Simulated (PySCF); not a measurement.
Consider C4H5O3S (SMILES C=C[C](C=O)[SH](=O)=O) (doublet).

Input

```
{"job": {"kind": "epr", "basis": "pcH-1"}, "charge": 0, "multiplicity": 2}
C      1.864184     0.668522     0.422871
C      1.186480    -0.440249     0.026947
C     -0.196131    -0.463131    -0.157186
C     -0.950139    -1.604965    -0.570578
O     -2.157640    -1.607586    -0.720125
S     -1.140324     1.033461     0.141231
O     -0.763301     2.024091    -0.825140
O     -1.054482     1.370091     1.532822
H      1.346389     1.593013     0.610652
H      2.931765     0.650233     0.559328
H      1.727189    -1.363125    -0.159469
H     -0.353552    -2.519689    -0.753951
H     -2.444826     0.659819    -0.125130
```

Command:

```sh
OMP_NUM_THREADS=1 python probes_run.py task.json out
```

Geometry: GFN2-xTB.

The calculation used UKS B3LYP, pcH-1 on C H O S, non-relativistic, mean-field spin-orbit, GIAO (PySCF).

Q: Predict the electron density, electron localisation function and spin density between the atoms.

A: C–O (1.22 Å): ρ at the midpoint is about 3.2 e/Å³; the ELF peaks at about 0.85 between the atoms; a short, multiple covalent bond.
C–C (1.36 Å): ρ is about 2.2 e/Å³ halfway; the ELF peaks at about 0.95 between the atoms; localised, covalent bonding.
C–S (1.79 Å): ρ at the midpoint is about 1.4 e/Å³; the ELF peaks at about 0.95 between the atoms: a shared electron pair.
C–H (1.08 Å): the density is about 2.1 e/Å³ at the midpoint; the ELF climbs to about 1 towards the hydrogen, as it does in any bond to H (a covalent bond by its length).
The unpaired spin (1 electron) lies mostly on C1 (about 0.4), C3 (about 0.3) and O5 (about 0.2), in electrons by Hirshfeld's partition.

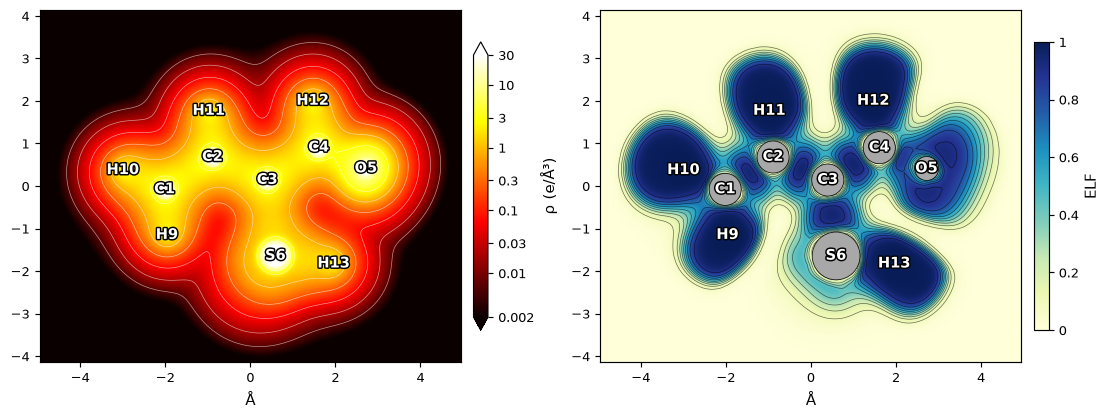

Computed electron density and electron localisation function on the plane of atoms C3, C4 and O5, in this order. Grey discs cover the atomic cores in the ELF map. 

The PySCF run behind this (13 atoms in its input) took 66 s of wall time on one thread of Arm Neoverse V2, with a peak memory of 1 GiB. The host was shared with other jobs, which can slow a run.
